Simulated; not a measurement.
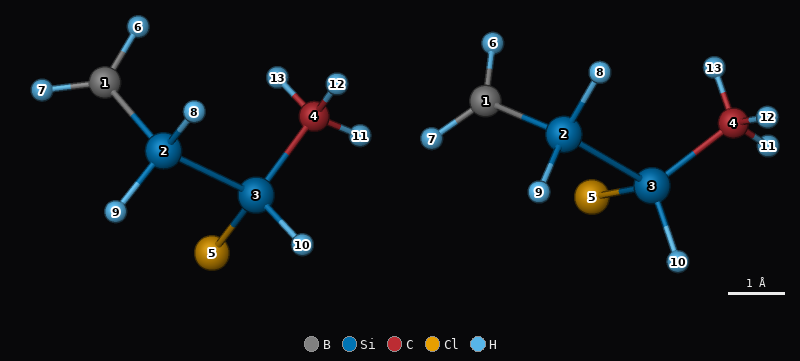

Two geometries of CH₈BClSi₂, drawn at one scale. One is the start of a relaxation, the other its converged end. The picture is a ball-and-stick view, seen from a free direction.

Level of theory: RKS BHLYP-D4/def2-SVP. (no spin polarisation; force threshold 0.015 eV/Å; at most 40 steps)

Which of the two is the end point?

Answer. The right one is the relaxed one. The run was meant to prepare an end point of a later path (torsion) calculation, from a guessed geometry; whether the relaxed structure still is that end point isn't judged here. The energy falls by 0.533 eV in 26 accepted moves (30 points after the start). The largest force component goes from 2.9 to 0.014 eV/Å. The line search rejected the trial steps at points 3, 11, 19, 26 of the run, counted from 0. Cl5 moves most after the best rigid fit: 1.10 Å. Largest moves by element: Cl 1.10 Å, H 0.90 Å, B 0.49 Å, C 0.44 Å, Si 0.32 Å. Some distances before and after: Si2–Si3 2.215 → 2.353 Å, C4–H12 1.160 → 1.094 Å, Si2–H8 1.424 → 1.486 Å, B1–Si2 1.953 → 2.008 Å. Bond angles that change, for instance: H11–C4–H13 117.3° → 108.5°, B1–Si2–Si3 108.1° → 100.0°, Si2–Si3–Cl5 109.7° → 103.5°. Among other motions, groups turn about Si2–Si3 by about 50°, B1–Si2 by about 20°.

Time and hardware: the BHLYP-D4/def2-SVP relaxation behind this (13 atoms in its input) took 2.4 min (wall time) on 2 threads of Arm Neoverse V1, with a peak memory of 0.3 GiB. The command was `dft run input.yaml --threads 2 --pin off --max-ram 3072MiB --backend cpu --events-out ev --progress --plain --runs-dir out`. The host was shared, so the time is rough. The program was a development build.
